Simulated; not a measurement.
# BrCl2FH3HfN: two geometries relaxed, part 2 of 2

Aim: relax the geometries before and after the reaction (ligand exchange), and see whether they are two minima and how far apart in energy. Meant to form: Hf1–Br8, H9–N2; to break: Hf1–N2, H9–Br8. The start is a guess near the saddle point, from which both ends are pulled out.

RKS LDA/def2-SVP. The steps go on from the part before.

## Step 5: Pulling towards end B

Springs on the bonds that form and break draw the guess towards this end; the thresholds are loose.

The input, input.yaml:

```yaml
crystal:
  periodic: [false, false, false]
  atoms:
    - { symbol: Hf, position_ang: [0.0, 0.0, 0.0] }
    - { symbol: "N", position_ang: [0.0, 0.0, 2.56] }
    - { symbol: H, position_ang: [-0.877, -0.2713, 3.09] }
    - { symbol: H, position_ang: [0.877, 0.2713, 3.09] }
    - { symbol: F, position_ang: [1.8671, 0.0, -0.6593] }
    - { symbol: Cl, position_ang: [-1.1869, 2.0563, -0.8392] }
    - { symbol: Cl, position_ang: [-1.1869, -2.0563, -0.8392] }
    - { symbol: Br, position_ang: [1.1246, 2.6154, 0.946] }
    - { symbol: H, position_ang: [0.549, 1.2767, 2.2892] }
basis:
  gaussian: { orbitals: def2-SVP }
hamiltonian:
  xc: lda
relax:
  f_tol: 0.15
  max_steps: 25
  restrain:
    - { distance: [0, 7], at: 2.7, k: 30.0 }
    - { distance: [8, 1], at: 1.06, k: 30.0 }
    - { distance: [0, 1], at: 3.41, k: 30.0 }
    - { distance: [8, 7], at: 2.75, k: 30.0 }
```

Launch:

```sh
$ dft run input.yaml --threads 4 --pin off --max-ram 5120MiB --backend cpu --events-out ev --progress --plain --runs-dir out
```

Standard output:

```text
Warning: RAYON_NUM_THREADS=4 ignored (pool sized by the plan → 4); use --threads N
The last accepted step is kept in <dir> (removed where the run ends without a failure and the disk answers)
Engine: dft, aarch64-unknown-linux-gnu
Functional definition: SPW92
  exchange = slater_x
  correlation = pw_c
1543 factors; their error is unknown
mean field evaluation 1: about -100419.1590 eV, gradient 7.0e1 eV
mean field evaluation 2: about -100188.2780 eV, gradient 3.1e2 eV
mean field evaluation 4: about -100425.5228 eV, gradient 4.3e1 eV
mean field evaluation 8: about -100429.4031 eV, gradient 7.2e-1 eV
mean field evaluation 16: about -100429.2597 eV, gradient 1.4e-3 eV
mean field -100429.25969678 eV, -3690.7072204593 hartree, gradient 5.2e-5 eV, S^2 0.000000; 0 other end points of the search recorded, 0 dependent functions left out
the calculation of the forces begins
reference -100429.25976757 eV, -3690.7072230610 hartree; 50, 50 occupied and 93, 93 virtual orbitals, 1543 factors
relax step   1: F+E_penalty+E_count = -100429.25969678 eV  Δ(F+E_penalty+E_count) = +0.000e0 eV  max|allowed force component| = 2.699e0 eV/Å  E_restraint = 22.93857868 eV  max|allowed force component, restraints' pulls added| = 2.512e1 eV/Å  Δτ_max = 0.0000 Å  (32 SCF iters, accepted)
  distance Hf 0 - Br 7 = 3.0000 Å
  distance H 8 - N 1 = 1.4159 Å
  distance Hf 0 - N 1 = 2.5600 Å
  distance H 8 - Br 7 = 1.9818 Å
these checks for a lower state are left out or cut short: starts, cluster_reference, orbital_swaps, neighbouring_geometries, increment
1543 factors; their error is unknown
mean field -100429.20746019 eV, -3690.7053008002 hartree, gradient 1.7e-5 eV, S^2 0.000000; 0 other end points of the search recorded, 0 dependent functions left out
the calculation of the forces begins
reference -100429.20752944 eV, -3690.7053033452 hartree; 50, 50 occupied and 93, 93 virtual orbitals, 1543 factors
relax step   2: F+E_penalty+E_count = -100429.20746019 eV  Δ(F+E_penalty+E_count) = +5.224e-2 eV  max|allowed force component| = 4.373e0 eV/Å  E_restraint = 9.40302820 eV  max|allowed force component, restraints' pulls added| = 1.413e1 eV/Å  Δτ_max = 0.1949 Å  (41 SCF iters, accepted)
  distance Hf 0 - Br 7 = 2.9400 Å
  distance H 8 - N 1 = 1.2219 Å
  distance Hf 0 - N 1 = 2.8443 Å
  distance H 8 - Br 7 = 2.2777 Å
these checks for a lower state are left out or cut short: starts, cluster_reference, orbital_swaps, neighbouring_geometries, increment
1543 factors; their error is unknown
mean field evaluation 32: about -100429.5651 eV, gradient 2.9e0 eV
mean field -100429.51240994 eV, -3690.7165074968 hartree, gradient 1.1e-5 eV, S^2 0.000000; 0 other end points of the search recorded, 0 dependent functions left out
the calculation of the forces begins
reference -100429.51247842 eV, -3690.7165100135 hartree; 50, 50 occupied and 93, 93 virtual orbitals, 1543 factors
relax step   3: F+E_penalty+E_count = -100429.51240994 eV  Δ(F+E_penalty+E_count) = -3.049e-1 eV  max|allowed force component| = 3.565e0 eV/Å  E_restraint = 2.34685418 eV  max|allowed force component, restraints' pulls added| = 5.857e0 eV/Å  Δτ_max = 0.1946 Å  (37 SCF iters, accepted)
  distance Hf 0 - Br 7 = 2.8325 Å
  distance H 8 - N 1 = 1.0496 Å
  distance Hf 0 - N 1 = 3.0985 Å
  distance H 8 - Br 7 = 2.5456 Å
these checks for a lower state are left out or cut short: starts, cluster_reference, orbital_swaps, neighbouring_geometries, increment
1543 factors; their error is unknown
mean field -100430.44020423 eV, -3690.7506033081 hartree, gradient 1.0e-5 eV, S^2 0.000000; 0 other end points of the search recorded, 0 dependent functions left out
the calculation of the forces begins
reference -100430.44027335 eV, -3690.7506058481 hartree; 50, 50 occupied and 93, 93 virtual orbitals, 1543 factors
relax step   4: F+E_penalty+E_count = -100430.44020423 eV  Δ(F+E_penalty+E_count) = -9.278e-1 eV  max|allowed force component| = 2.545e0 eV/Å  E_restraint = 0.17122610 eV  max|allowed force component, restraints' pulls added| = 2.385e0 eV/Å  Δτ_max = 0.1943 Å  (37 SCF iters, accepted)
  distance Hf 0 - Br 7 = 2.7200 Å
  distance H 8 - N 1 = 1.0377 Å
  distance Hf 0 - N 1 = 3.3110 Å
  distance H 8 - Br 7 = 2.7231 Å
these checks for a lower state are left out or cut short: starts, cluster_reference, orbital_swaps, neighbouring_geometries, increment
1543 factors; their error is unknown
mean field -100431.27069943 eV, -3690.7811234436 hartree, gradient 1.7e-5 eV, S^2 0.000000; 0 other end points of the search recorded, 0 dependent functions left out
the calculation of the forces begins
reference -100431.27076948 eV, -3690.7811260180 hartree; 50, 50 occupied and 93, 93 virtual orbitals, 1543 factors
relax step   5: F+E_penalty+E_count = -100431.27069943 eV  Δ(F+E_penalty+E_count) = -8.305e-1 eV  max|allowed force component| = 2.790e0 eV/Å  E_restraint = 0.03384893 eV  max|allowed force component, restraints' pulls added| = 2.668e0 eV/Å  Δτ_max = 0.1948 Å  (35 SCF iters, accepted)
  distance Hf 0 - Br 7 = 2.6696 Å
  distance H 8 - N 1 = 1.0549 Å
  distance Hf 0 - N 1 = 3.3774 Å
  distance H 8 - Br 7 = 2.7657 Å
these checks for a lower state are left out or cut short: starts, cluster_reference, orbital_swaps, neighbouring_geometries, increment
1543 factors; their error is unknown
mean field -100431.78471312 eV, -3690.8000130984 hartree, gradient 2.4e-5 eV, S^2 0.000000; 0 other end points of the search recorded, 0 dependent functions left out
the calculation of the forces begins
reference -100431.78478395 eV, -3690.8000157015 hartree; 50, 50 occupied and 93, 93 virtual orbitals, 1543 factors
relax step   6: F+E_penalty+E_count = -100431.78471312 eV  Δ(F+E_penalty+E_count) = -5.140e-1 eV  max|allowed force component| = 1.864e0 eV/Å  E_restraint = 0.03700546 eV  max|allowed force component, restraints' pulls added| = 1.831e0 eV/Å  Δτ_max = 0.1993 Å  (35 SCF iters, accepted)
  distance Hf 0 - Br 7 = 2.6690 Å
  distance H 8 - N 1 = 1.0528 Å
  distance Hf 0 - N 1 = 3.3719 Å
  distance H 8 - Br 7 = 2.7482 Å
these checks for a lower state are left out or cut short: starts, cluster_reference, orbital_swaps, neighbouring_geometries, increment
1543 factors; their error is unknown
mean field evaluation 64: about -100432.2523 eV, gradient 1.1e0 eV
mean field -100432.12326978 eV, -3690.8124548261 hartree, gradient 1.5e-5 eV, S^2 0.000000; 0 other end points of the search recorded, 0 dependent functions left out
the calculation of the forces begins
reference -100432.12334079 eV, -3690.8124574357 hartree; 50, 50 occupied and 93, 93 virtual orbitals, 1543 factors
relax step   7: F+E_penalty+E_count = -100432.12326978 eV  Δ(F+E_penalty+E_count) = -3.386e-1 eV  max|allowed force component| = 1.173e0 eV/Å  E_restraint = 0.04630095 eV  max|allowed force component, restraints' pulls added| = 8.973e-1 eV/Å  Δτ_max = 0.1950 Å  (36 SCF iters, accepted)
  distance Hf 0 - Br 7 = 2.6680 Å
  distance H 8 - N 1 = 1.0504 Å
  distance Hf 0 - N 1 = 3.3670 Å
  distance H 8 - Br 7 = 2.7387 Å
these checks for a lower state are left out or cut short: starts, cluster_reference, orbital_swaps, neighbouring_geometries, increment
1543 factors; their error is unknown
mean field -100432.28375950 eV, -3690.8183527148 hartree, gradient 1.0e-5 eV, S^2 0.000000; 0 other end points of the search recorded, 0 dependent functions left out
the calculation of the forces begins
reference -100432.28383037 eV, -3690.8183553191 hartree; 50, 50 occupied and 93, 93 virtual orbitals, 1543 factors
relax step   8: F+E_penalty+E_count = -100432.28375950 eV  Δ(F+E_penalty+E_count) = -1.605e-1 eV  max|allowed force component| = 1.116e0 eV/Å  E_restraint = 0.03678553 eV  max|allowed force component, restraints' pulls added| = 6.445e-1 eV/Å  Δτ_max = 0.1999 Å  (37 SCF iters, accepted)
  distance Hf 0 - Br 7 = 2.6638 Å
  distance H 8 - N 1 = 1.0488 Å
  distance Hf 0 - N 1 = 3.3786 Å
  distance H 8 - Br 7 = 2.7443 Å
these checks for a lower state are left out or cut short: starts, cluster_reference, orbital_swaps, neighbouring_geometries, increment
1543 factors; their error is unknown
mean field -100432.40224503 eV, -3690.8227069777 hartree, gradient 8.5e-6 eV, S^2 0.000000; 0 other end points of the search recorded, 0 dependent functions left out
the calculation of the forces begins
reference -100432.40231558 eV, -3690.8227095703 hartree; 50, 50 occupied and 93, 93 virtual orbitals, 1543 factors
relax step   9: F+E_penalty+E_count = -100432.40224503 eV  Δ(F+E_penalty+E_count) = -1.185e-1 eV  max|allowed force component| = 1.046e0 eV/Å  E_restraint = 0.03660787 eV  max|allowed force component, restraints' pulls added| = 5.361e-1 eV/Å  Δτ_max = 0.1978 Å  (36 SCF iters, accepted)
  distance Hf 0 - Br 7 = 2.6631 Å
  distance H 8 - N 1 = 1.0493 Å
  distance Hf 0 - N 1 = 3.3796 Å
  distance H 8 - Br 7 = 2.7438 Å
these checks for a lower state are left out or cut short: starts, cluster_reference, orbital_swaps, neighbouring_geometries, increment
1543 factors; their error is unknown
mean field -100432.42407530 eV, -3690.8235092252 hartree, gradient 1.5e-5 eV, S^2 0.000000; 0 other end points of the search recorded, 0 dependent functions left out
the calculation of the forces begins
reference -100432.42414548 eV, -3690.8235118042 hartree; 50, 50 occupied and 93, 93 virtual orbitals, 1543 factors
relax step  10: F+E_penalty+E_count = -100432.42407530 eV  Δ(F+E_penalty+E_count) = -2.183e-2 eV  max|allowed force component| = 1.333e0 eV/Å  E_restraint = 0.04183934 eV  max|allowed force component, restraints' pulls added| = 6.253e-1 eV/Å  Δτ_max = 0.1417 Å  (36 SCF iters, accepted)
  distance Hf 0 - Br 7 = 2.6539 Å
  distance H 8 - N 1 = 1.0548 Å
  distance Hf 0 - N 1 = 3.3874 Å
  distance H 8 - Br 7 = 2.7611 Å
these checks for a lower state are left out or cut short: starts, cluster_reference, orbital_swaps, neighbouring_geometries, increment
1543 factors; their error is unknown
mean field evaluation 96: about -100432.5866 eV, gradient 3.9e-1 eV
mean field -100432.44508836 eV, -3690.8242814410 hartree, gradient 1.5e-5 eV, S^2 0.000000; 0 other end points of the search recorded, 0 dependent functions left out
the calculation of the forces begins
reference -100432.44515837 eV, -3690.8242840138 hartree; 50, 50 occupied and 93, 93 virtual orbitals, 1543 factors
relax step  11: F+E_penalty+E_count = -100432.44508836 eV  Δ(F+E_penalty+E_count) = -2.101e-2 eV  max|allowed force component| = 1.492e0 eV/Å  E_restraint = 0.04174391 eV  max|allowed force component, restraints' pulls added| = 1.356e-1 eV/Å  Δτ_max = 0.1320 Å  (36 SCF iters, accepted)
  distance Hf 0 - Br 7 = 2.6556 Å
  distance H 8 - N 1 = 1.0445 Å
  distance Hf 0 - N 1 = 3.3862 Å
  distance H 8 - Br 7 = 2.7522 Å
1543 factors; their error is unknown
mean field evaluation 128: about -100432.4451 eV, gradient 1.0e-4 eV
mean field -100432.44508836 eV, -3690.8242814410 hartree, gradient 1.4e-5 eV, S^2 0.000000; 1 other end points of the search recorded, 0 dependent functions left out
the calculation of the forces begins
reference -100432.44515837 eV, -3690.8242840138 hartree; 50, 50 occupied and 93, 93 virtual orbitals, 1543 factors
Total energy: -100432.44515837 eV, -3690.8242840138 hartree
Atom 0 at     0.243641     0.556490    -0.484391 Å, force     0.510042     0.742960     1.492399 eV/Å
Atom 1 at    -0.046734     0.128331     2.862104 Å, force     0.178957     0.620063    -0.471733 eV/Å
Atom 2 at    -0.865962    -0.216534     3.380262 Å, force    -0.022617     0.014471    -0.034512 eV/Å
Atom 3 at     0.780094    -0.372729     3.218801 Å, force    -0.041413     0.021527    -0.025507 eV/Å
Atom 4 at     1.620716     0.078716    -1.661291 Å, force    -0.017889     0.020510    -0.011831 eV/Å
Atom 5 at    -1.314527     1.649210    -1.787822 Å, force    -0.016506     0.013776     0.002140 eV/Å
Atom 6 at    -0.724327    -1.503752     0.015574 Å, force     0.030604     0.018710    -0.087837 eV/Å
Atom 7 at     1.377274     2.432549     1.014727 Å, force    -0.543978    -0.918513    -0.803121 eV/Å
Atom 8 at     0.096726     1.139819     3.079536 Å, force    -0.077200    -0.533505    -0.059998 eV/Å
Dipole moment:    -0.146278    -0.175698     0.711538 e Å
```

It took 22 s on 4 threads of Arm Neoverse V1, shared host; peak memory 0.23 GiB.

Step by step:

```csv
step,energy from step 1 (eV),largest force component (eV/Å)
1,0.0000,2.6987
2,0.0522,4.3734
3,-0.2527,3.5651
4,-1.1805,2.5448
5,-2.0110,2.7904
6,-2.5250,1.8642
7,-2.8636,1.1734
8,-3.0241,1.1162
9,-3.1425,1.0460
10,-3.1644,1.3325
11,-3.1854,1.4924
```

Step 1 is the start. Energies and forces in the table leave out the springs, which the log lists apart; the run stops on the force with the springs' pull added.

After: Bond lengths: N2–H3 1.029 Å, N2–H4 1.031 Å, Hf1–F5 1.873 Å, Hf1–Cl6 2.307 Å, Hf1–Cl7 2.331 Å, Hf1–Br8 2.656 Å, N2–H9 1.044 Å. Angles: H3–N2–H4 107.6°, H3–N2–H9 109.2°, H4–N2–H9 106.8°, F5–Hf1–Cl6 105.2°, F5–Hf1–Cl7 102.4°, F5–Hf1–Br8 102.8°, Cl6–Hf1–Cl7 105.0°, Cl6–Hf1–Br8 105.8°, Cl7–Hf1–Br8 132.9°.

Pairs that crossed the distance rule for bonds on the way: came closer N2–H9; moved apart Hf1–N2.

## Step 6: Relaxing end B

It starts where the restrained run ended.

The input, input.yaml:

```yaml
crystal:
  periodic: [false, false, false]
  atoms:
    - { symbol: Hf, position_ang: [0.243641, 0.55649, -0.484391] }
    - { symbol: "N", position_ang: [-0.046734, 0.128331, 2.862104] }
    - { symbol: H, position_ang: [-0.865962, -0.216534, 3.380262] }
    - { symbol: H, position_ang: [0.780094, -0.372729, 3.218801] }
    - { symbol: F, position_ang: [1.620716, 0.078716, -1.661291] }
    - { symbol: Cl, position_ang: [-1.314527, 1.64921, -1.787822] }
    - { symbol: Cl, position_ang: [-0.724327, -1.503752, 0.015574] }
    - { symbol: Br, position_ang: [1.377274, 2.432549, 1.014727] }
    - { symbol: H, position_ang: [0.096726, 1.139819, 3.079536] }
basis:
  gaussian: { orbitals: def2-SVP }
hamiltonian:
  xc: lda
relax:
  f_tol: 0.03
  max_steps: 50
output:
  orbitals: {}
```

Launch:

```sh
$ dft run input.yaml --threads 4 --pin off --max-ram 5120MiB --backend cpu --events-out ev --progress --plain --runs-dir out
```

Standard output, cut to the lines that bear on the results:

```text
Warning: RAYON_NUM_THREADS=4 ignored (pool sized by the plan → 4); use --threads N
[...]
[... 1 set-up line as earlier in the session ...]
[...]
1543 factors; their error is unknown
[...]
mean field -100432.44511491 eV, -3690.8242824165 hartree, gradient 7.3e-5 eV, S^2 0.000000; 0 other end points of the search recorded, 0 dependent functions left out
[...]
reference -100432.44518509 eV, -3690.8242849957 hartree; 50, 50 occupied and 93, 93 virtual orbitals, 1543 factors
relax step   1: F+E_penalty+E_count = -100432.44511491 eV  Δ(F+E_penalty+E_count) = +0.000e0 eV  max|allowed force component| = 1.495e0 eV/Å  Δτ_max = 0.0000 Å  (31 SCF iters, accepted)
[...]
relax step   5: F+E_penalty+E_count = -100433.47345631 eV  Δ(F+E_penalty+E_count) = -9.791e-2 eV  max|allowed force component| = 1.319e0 eV/Å  Δτ_max = 0.1950 Å  (34 SCF iters, accepted)
[...]
Total energy: -100433.72096164 eV, -3690.8711689192 hartree
Atom 0 at     0.471066     0.405916     0.032266 Å, force     0.008215    -0.001735     0.009504 eV/Å
Atom 1 at    -0.306938     0.443674     2.283734 Å, force     0.020468     0.003665     0.017941 eV/Å
Atom 2 at    -1.205473    -0.054460     2.392779 Å, force    -0.003411    -0.002537    -0.003862 eV/Å
Atom 3 at     0.367351    -0.001127     2.928117 Å, force    -0.004237    -0.000857    -0.000722 eV/Å
Atom 4 at     1.079922     0.372198    -1.764223 Å, force    -0.007549     0.001814    -0.000196 eV/Å
Atom 5 at    -1.554729     1.546451    -0.304051 Å, force    -0.000440     0.000267    -0.014893 eV/Å
Atom 6 at     0.392121    -1.910732     0.412214 Å, force    -0.002997     0.006749    -0.002328 eV/Å
Atom 7 at     2.375671     1.681182     1.034099 Å, force    -0.009682    -0.003633    -0.000060 eV/Å
Atom 8 at    -0.452090     1.408997     2.622564 Å, force    -0.000367    -0.003732    -0.005383 eV/Å
Dipole moment:    -0.398770     0.008999     1.102569 e Å
```

Run time: 34 s. Hardware: 4 threads of Arm Neoverse V1, shared host; peak memory 0.23 GiB.

Relaxation path:

```
step  energy from step 1 (eV)  largest force component (eV/Å)
   1                   0.0000                          1.4946
   2                  -0.2533                          1.1324
   3                  -0.5823                          0.5048
   4                  -0.9304                          0.4689
   5                  -1.0283                          1.3194
   6                  -1.0872                          0.4896
   7                  -1.1005                          0.2945
   8                  -1.1087                          0.1117
   9                  -1.1203                          0.0923
  10                  -1.1353                          0.2575
  11                  -1.1541                          0.4518
  12                  -1.1850                          0.6083
  13                  -1.2248                          0.7342
  14                  -1.2711                          0.0553
 15x                  -1.2693                          0.1513
  16                  -1.2755                          0.0127
  17                  -1.2758                          0.0205
```

Step 1 is the start. 1 step was tried and not accepted (15; marked x where the table lists them).

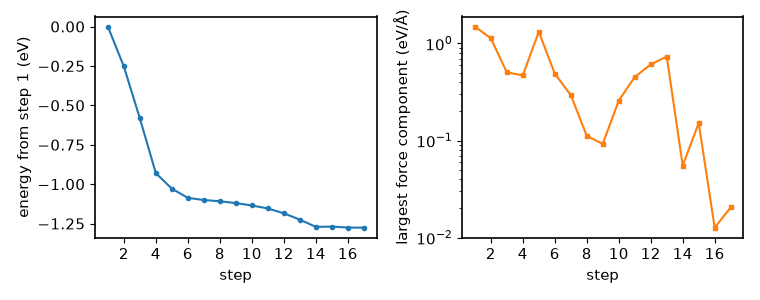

How energy and force went from step to step.

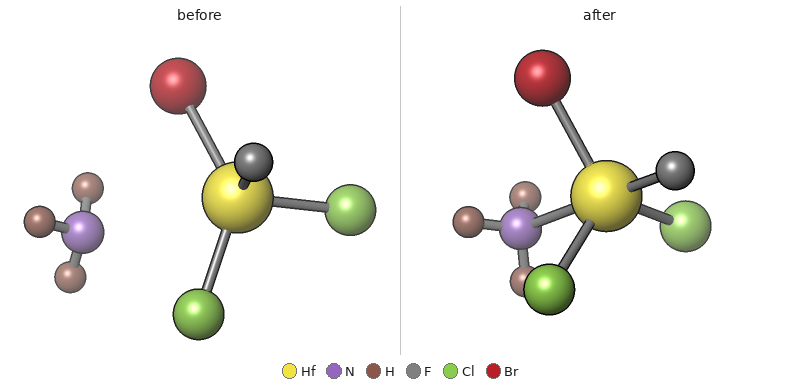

Before and after, at one scale.

After: Bond lengths: Hf1–N2 2.382 Å, N2–H3 1.033 Å, N2–H4 1.033 Å, Hf1–F5 1.897 Å, Hf1–Cl6 2.349 Å, Hf1–Cl7 2.349 Å, Hf1–Br8 2.501 Å, N2–H9 1.033 Å. Angles (14 of 16 angles, heavy atoms first): N2–Hf1–F5 179.6°, N2–Hf1–Cl6 81.1°, N2–Hf1–Cl7 81.5°, N2–Hf1–Br8 82.1°, F5–Hf1–Cl6 98.6°, F5–Hf1–Cl7 98.4°, F5–Hf1–Br8 98.3°, Cl6–Hf1–Cl7 118.2°, Cl6–Hf1–Br8 117.8°, Cl7–Hf1–Br8 117.6°, Hf1–N2–H3 112.1°, Hf1–N2–H4 111.7°, Hf1–N2–H9 111.8°, H3–N2–H4 107.1°.

Pairs that crossed the distance rule for bonds on the way: came closer Hf1–N2.

## Step 7: Outcome

What follows sums up all 2 parts.

| quantity | value |
| --- | --- |
| end A | 22 moves, 2.110 eV lower |
| end B | 15 moves, 1.276 eV lower |
| largest difference between the ends | 0.05 Å |
| end B relative to end A | +0.000 eV |

**Reading.** Both starts fell into the same minimum (no atom differs by more than 0.05 Å), so from this start no second minimum was found and no band was run; another arrangement could still be one.
